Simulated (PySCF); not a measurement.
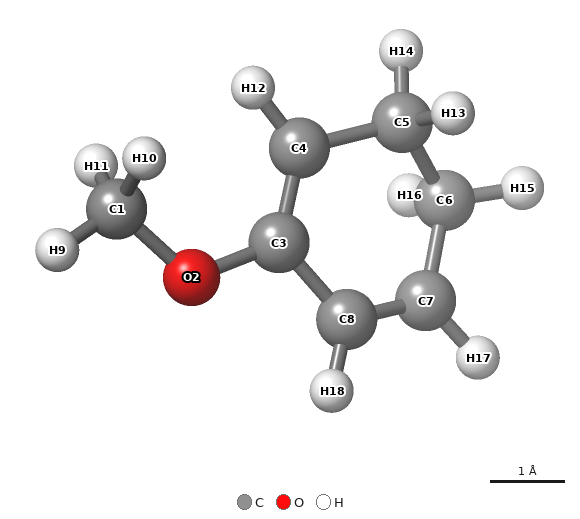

This is the input geometry for a relaxation of C₇H₁₀O. The picture is a ball-and-stick view, seen at a tilt.

The start comes from GFN2-xTB. Its atoms were then displaced at random by about 0.01 Å.

Level of theory: PySCF 2.14.0, density-fitted response routines, PBE0-D3(BJ)/def2-SVP geometry optimisation, gas phase.

```xyz
18

C     2.9284    0.0404   -0.1414
O     1.7859   -0.1134   -0.9799
C     0.5325    0.0151   -0.4214
C     0.3089    0.2949    0.8619
C    -1.1542    0.4544    1.2966
C    -2.1059   -0.4188    0.5001
C    -1.7671   -0.3701   -0.9599
C    -0.5129   -0.1726   -1.3783
H     3.7800   -0.0610   -0.7625
H     2.9236    1.0665    0.3044
H     2.9177   -0.6802    0.6676
H     1.0456    0.4791    1.6093
H    -1.4653    1.5233    1.1664
H    -1.2575    0.2345    2.3776
H    -3.1393   -0.1289    0.6787
H    -2.0091   -1.4517    0.8401
H    -2.5787   -0.5280   -1.6624
H    -0.2602   -0.1715   -2.4094
```

Question: Where does the relaxation end?

Answer: After 6 geometry steps the energy has fallen by 18.4 kJ/mol. The largest move after the best rigid fit is that of H13, 0.049 Å. By element the largest moves are H 0.049 Å, C 0.046 Å, O 0.011 Å. Some distances before and after: C1–H9 1.059 → 1.098 Å, C3–C8 1.430 → 1.465 Å, C8–H18 1.062 → 1.093 Å, C4–C5 1.535 → 1.505 Å. Among the angles between lasting bonds that change: C3–C4–H12 126.6° → 121.6°, H9–C1–H11 112.5° → 109.2°, C5–C4–H12 116.3° → 119.0°.

The structure at the end:

```xyz
18

C     2.8930    0.0693   -0.1412
O     1.7840   -0.1169   -0.9698
C     0.5588    0.0059   -0.4140
C     0.2887    0.2844    0.8788
C    -1.1427    0.4584    1.3091
C    -2.1024   -0.4075    0.4974
C    -1.7864   -0.3638   -0.9695
C    -0.5238   -0.1834   -1.3827
H     3.7866   -0.0611   -0.7653
H     2.9058    1.0820    0.3011
H     2.9138   -0.6690    0.6811
H     1.0843    0.4685    1.6025
H    -1.4309    1.5240    1.2013
H    -1.2503    0.2268    2.3801
H    -3.1441   -0.1032    0.6825
H    -2.0292   -1.4623    0.8316
H    -2.5850   -0.5411   -1.6958
H    -0.2476   -0.1989   -2.4397
```

Time and hardware: the PBE0-D3(BJ)/def2-SVP geometry optimisation behind this (18 atoms in its input) took 71 s of wall time on one thread of Arm Neoverse V2, with a peak memory of 0.67 GiB. The host was shared, so the time is rough.
